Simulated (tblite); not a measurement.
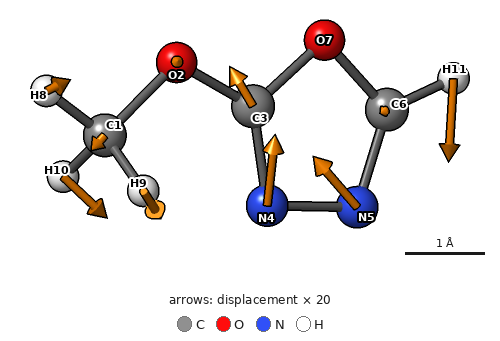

A relaxation of C₃H₄N₂O₂. The starting structure is drawn; orange arrows show the displacements, 20 times their true length. The two geometries are superimposed by the best rigid fit.

The picture is a ball-and-stick view, seen at a tilt.

Level of theory: GFN2-xTB geometry optimisation, gas phase (tblite). 

> What did the optimiser do to the structure, and how much energy did it gain?

H11 moves most after the best rigid fit: 0.054 Å. By element the largest moves are H 0.054 Å, N 0.049 Å, C 0.031 Å, O 0.007 Å. Near-neighbour distances that change, for instance: N4–N5 1.383 → 1.354 Å, N5–C6 1.306 → 1.281 Å, O2–C3 1.335 → 1.314 Å, C3–N4 1.313 → 1.294 Å. Bond angles that change, for instance: H8–C1–H10 107.4° → 110.7°, H8–C1–H9 108.2° → 110.7°, O7–C6–H11 117.2° → 119.8°. Over 25 geometry steps the energy falls by 0.101 eV.
